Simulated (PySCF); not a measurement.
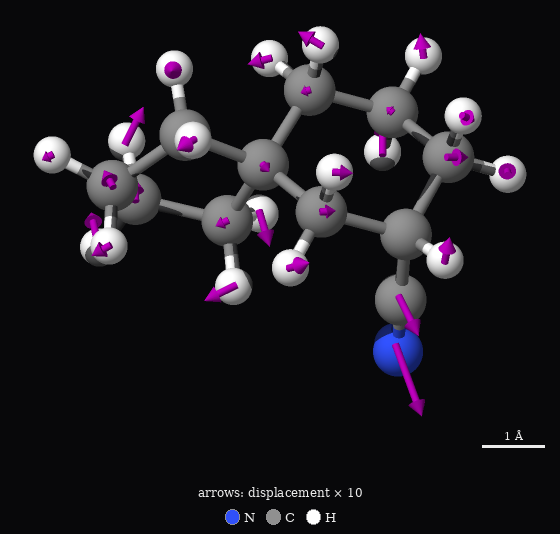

A relaxation of C11H17N. The starting structure is drawn faded, the final one solid; purple arrows show the displacements, 10 times their true length. The two geometries are superimposed by the best rigid fit.

Style: ball-and-stick. Shown face on.

The start comes from GFN2-xTB. Its atoms were then displaced at random by about 0.01 Å.

Theory: PySCF 2.14.0, density-fitted response routines, PBE0-D3(BJ)/def2-SVP geometry optimisation, gas phase. 

Q: Describe the change and its energy.

A: The largest move after the best rigid fit is that of the N atom, 0.13 Å. By element the largest moves are N 0.13 Å, H 0.10 Å, C 0.08 Å. Near-neighbour distances that change, for instance: C–H 1.055 → 1.103 Å, C–N 1.123 → 1.158 Å, C–H 1.134 → 1.101 Å, C–C 1.509 → 1.536 Å. Among the angles between lasting bonds that change: H–C–H 110.0° → 107.2°, C–C–H 110.5° → 113.0°, C–C–H 111.9° → 109.4°. The energy falls by 26.7 kJ/mol in 5 geometry steps. The run took 3 min on 2 threads of Intel(R) Xeon(R) Platinum 8488C (shared host).
